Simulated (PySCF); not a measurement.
AlNH3Cl3: geometry relaxation

System: AlNH3Cl3.
Method: PBE0-D3(BJ)/ma-def2-SVP geometry optimisation, gas phase (PySCF 2.14.0).

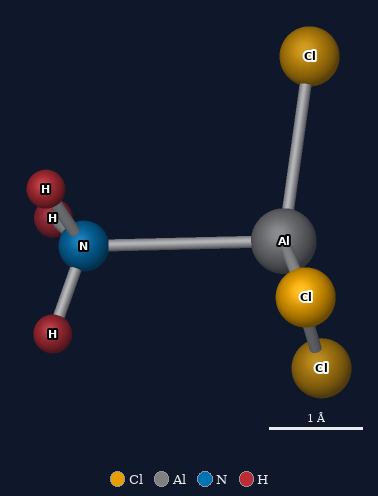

Fig. 1: The starting structure (ball-and-stick view, seen at a tilt). Sticks mark near contacts.

Summary

```tsv
quantity	value
outcome	converged
total energy	−1678.705431 hartree
dipole moment	6.49 D
point group	C3v
hardware	1 CPU thread, shared host
wall time	38 s
peak memory	0.49 GiB
```

Input file
```
{"job": {"xc": "PBE0", "basis": "ma-def2-SVP", "d3": "d3bj", "grid": 1, "kind": "geom"}, "charge": 0, "multiplicity": 1}
Cl     2.028800    -0.355530    -0.337644
Al     0.036582    -0.028018     0.028873
Cl    -0.667332     1.894104    -0.114848
Cl    -1.268364    -1.559116    -0.377568
N      0.072875    -0.197794     2.173696
H     -0.853287    -0.040544     2.563565
H      0.381388    -1.127598     2.446649
H      0.710590     0.482783     2.579571
```

The first line tells a small driver script what to run in PySCF; the rest is the geometry in Å.

Launch command:
```bash
OMP_NUM_THREADS=1 python <driver script> task.json out
```

What the program printed
```
step   0  E = -1678.69721521  max force = 0.031483
step   1  E = -1678.70379634  max force = 0.021229
step   2  E = -1678.70482731  max force = 0.008849
step   3  E = -1678.70539500  max force = 0.002554
step   4  E = -1678.70530454  max force = 0.002173
step   5  E = -1678.70539474  max force = 0.001411
step   6  E = -1678.70543345  max force = 0.000384
step   7  E = -1678.70543069  max force = 0.000262
optimisation converged
```

Trajectory as extended XYZ (Å, eV, eV/Å), 8 frames, from step=0 to step=7
```
8
Properties=species:S:1:pos:R:3:forces:R:3 step=0 energy=-45679.67793
Cl    2.0288   -0.3555   -0.3376    1.3048  -0.1947  -0.3226
Al    0.0366   -0.0280    0.0289    0.0179  -0.1214   1.6189
Cl   -0.6673    1.8941   -0.1148   -0.4570   1.2648  -0.1616
Cl   -1.2684   -1.5591   -0.3776   -0.8591  -1.0102  -0.3753
N     0.0729   -0.1978    2.1737   -0.0121   0.0804  -0.9989
H    -0.8533   -0.0405    2.5636   -0.1430   0.0226   0.0803
H     0.3814   -1.1276    2.4466    0.0510  -0.1477   0.0784
H     0.7106    0.4828    2.5796    0.0975   0.1061   0.0808
8
Properties=species:S:1:pos:R:3:forces:R:3 step=1 energy=-45679.85702
Cl    2.1023   -0.3307   -0.2999   -0.1300   0.0142   0.0359
Al    0.0394   -0.0212    0.1774   -0.0093   0.0486  -1.0700
Cl   -0.6881    1.9791   -0.0371    0.0368  -0.1305   0.0370
Cl   -1.3029   -1.5957   -0.3741    0.0874   0.1465   0.0081
N     0.0658   -0.2108    2.0851    0.0188  -0.0647   1.0916
H    -0.8650   -0.0667    2.4902    0.0591  -0.0159  -0.0311
H     0.3847   -1.1404    2.3771   -0.0190   0.0523  -0.0488
H     0.6943    0.4756    2.5156   -0.0437  -0.0505  -0.0228
8
Properties=species:S:1:pos:R:3:forces:R:3 step=2 energy=-45679.88507
Cl    2.1170   -0.2701   -0.3373   -0.1762   0.0304   0.0551
Al    0.0502    0.0421    0.1102   -0.0185  -0.1317   0.3157
Cl   -0.6775    2.0449   -0.0283    0.0712  -0.1898   0.0691
Cl   -1.3002   -1.5121   -0.4734    0.1162   0.1792   0.0207
N     0.0593   -0.2633    2.1460    0.0137   0.1418  -0.4550
H    -0.8764   -0.1453    2.5407    0.0044  -0.0138  -0.0042
H     0.3778   -1.2088    2.3686   -0.0051   0.0001  -0.0066
H     0.6833    0.3970    2.6152   -0.0057  -0.0162   0.0053
8
Properties=species:S:1:pos:R:3:forces:R:3 step=3 energy=-45679.90052
Cl    2.1123   -0.2634   -0.3104    0.0104   0.0014  -0.0042
Al    0.0555    0.0493    0.1304   -0.0165  -0.0587   0.1313
Cl   -0.6620    2.0467    0.0304    0.0090   0.0005   0.0249
Cl   -1.2979   -1.4701   -0.4914   -0.0010   0.0324  -0.0268
N     0.0563   -0.2723    2.1229    0.0027   0.0301  -0.1206
H    -0.8814   -0.1650    2.5163   -0.0059  -0.0028  -0.0031
H     0.3752   -1.2207    2.3340   -0.0008  -0.0048   0.0048
H     0.6754    0.3796    2.6099    0.0022   0.0019  -0.0063
8
Properties=species:S:1:pos:R:3:forces:R:3 step=4 energy=-45679.89806
Cl    2.1505   -0.1938   -0.2712    0.0273   0.0001   0.0079
Al    0.0922    0.1147    0.1588   -0.0444  -0.0864  -0.0958
Cl   -0.6018    2.1203    0.1398    0.0021   0.0227   0.0293
Cl   -1.2715   -1.3482   -0.5664   -0.0262  -0.0086  -0.0473
N     0.0255   -0.3393    2.1000    0.0551   0.0876   0.1118
H    -0.9254   -0.2511    2.4659   -0.0050  -0.0019  -0.0071
H     0.3353   -1.2990    2.2702   -0.0029  -0.0028  -0.0295
H     0.6281    0.2825    2.6443   -0.0059  -0.0108   0.0308
8
Properties=species:S:1:pos:R:3:forces:R:3 step=5 energy=-45679.90051
Cl    2.1486   -0.2034   -0.2697    0.0140   0.0009   0.0038
Al    0.0884    0.1062    0.1555   -0.0259  -0.0476  -0.0713
Cl   -0.6043    2.1135    0.1506    0.0028   0.0221   0.0082
Cl   -1.2757   -1.3487   -0.5854   -0.0073   0.0001  -0.0078
N     0.0284   -0.3335    2.1025    0.0249   0.0359   0.0726
H    -0.9221   -0.2436    2.4690   -0.0019  -0.0056  -0.0021
H     0.3381   -1.2931    2.2731   -0.0055  -0.0032  -0.0081
H     0.6315    0.2887    2.6457   -0.0011  -0.0025   0.0047
8
Properties=species:S:1:pos:R:3:forces:R:3 step=6 energy=-45679.90156
Cl    2.1470   -0.2009   -0.2660   -0.0035  -0.0022  -0.0019
Al    0.0819    0.0981    0.1481   -0.0018  -0.0088   0.0177
Cl   -0.6114    2.1074    0.1625    0.0038   0.0020  -0.0132
Cl   -1.2758   -1.3531   -0.6084   -0.0025   0.0006   0.0158
N     0.0303   -0.3318    2.1061   -0.0026   0.0031  -0.0197
H    -0.9173   -0.2382    2.4791    0.0017   0.0026  -0.0017
H     0.3402   -1.2904    2.2819    0.0027   0.0023  -0.0001
H     0.6383    0.2949    2.6383    0.0022   0.0004   0.0032
8
Properties=species:S:1:pos:R:3:forces:R:3 step=7 energy=-45679.90149
Cl    2.1444   -0.1983   -0.2667   -0.0010  -0.0050  -0.0051
Al    0.0795    0.0993    0.1498    0.0062   0.0032  -0.0027
Cl   -0.6123    2.1092    0.1641    0.0022   0.0002  -0.0101
Cl   -1.2802   -1.3499   -0.6057   -0.0044  -0.0042   0.0135
N     0.0325   -0.3333    2.1048   -0.0043   0.0047   0.0036
H    -0.9147   -0.2406    2.4792    0.0003   0.0001   0.0024
H     0.3429   -1.2923    2.2778    0.0005   0.0005  -0.0004
H     0.6411    0.2919    2.6382    0.0006   0.0006  -0.0012
```

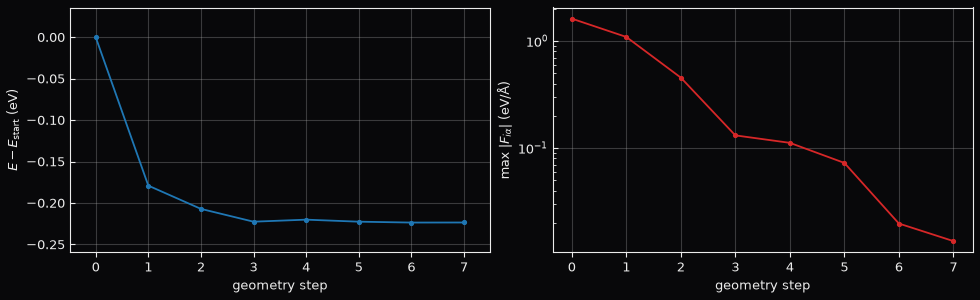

Fig. 2: Progress of the relaxation, step by step (steps are counted from 0).

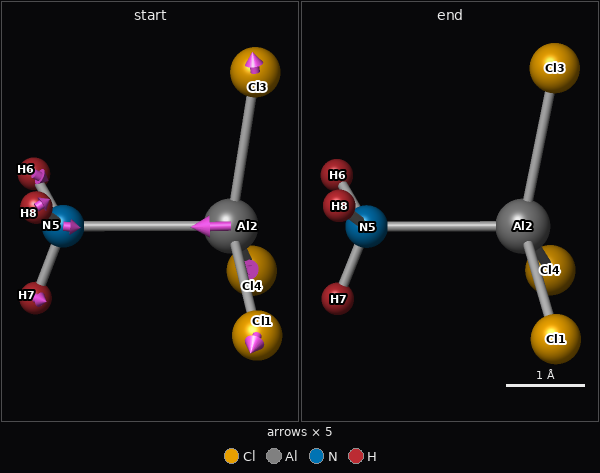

Fig. 3: Before (left) and after (right) the relaxation, at one scale (ball-and-stick view, seen on its broad side). The pink arrows give the displacements, magnified 5 times. After 7 geometry steps the energy has fallen by 0.224 eV. Largest force component: 1.6 eV/Å at the start, 0.013 eV/Å at the end. Al2 moves most after the best rigid fit: 0.10 Å. Largest moves by element: Al 0.10 Å, Cl 0.07 Å, H 0.05 Å, N 0.05 Å. Distances before and after: Al2–N5 2.152 → 2.003 Å, Al2–Cl3 2.052 → 2.126 Å, N5–H6 1.017 → 1.023 Å. Among the angles that change: Cl1–Al2–N5 98.6° → 100.6°. (Atoms are counted from 1 in the order of the input.)

Hardware: one thread of Arm Neoverse V2. The machine was shared with other jobs.
